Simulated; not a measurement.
```xyz
6
charge 0, multiplicity 1
Al   -0.4705   -0.9175   -0.1642
In    0.7108    1.7883    0.1046
H    -1.9736   -1.1545    0.3017
H     0.4634   -2.0520   -0.7768
H    -0.3821    0.4794   -1.1447
H     0.3857   -0.0739    1.0506
```

What structure does this define?

The molecule is AlH4In. Coordination, clear cases only: 1 In bent.

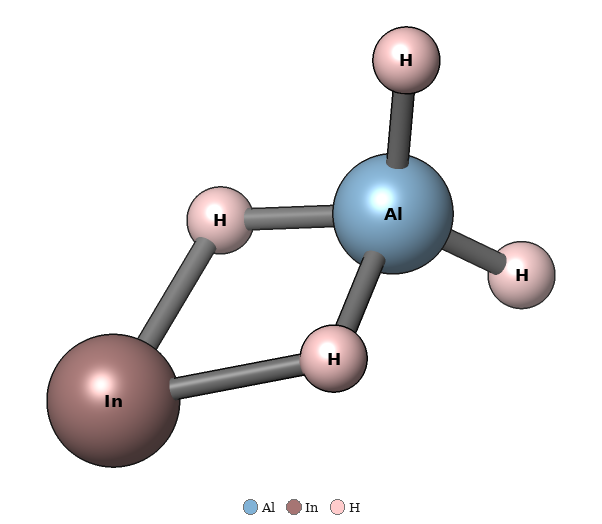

(Drawn from a calculation with the program.)

Run time: the CCSD(T)/def2-TZVPP run behind this (6 atoms in its input) took 19 s (wall time) on 2 threads of Arm Neoverse V1. The host was shared with other jobs. The program was a development build.
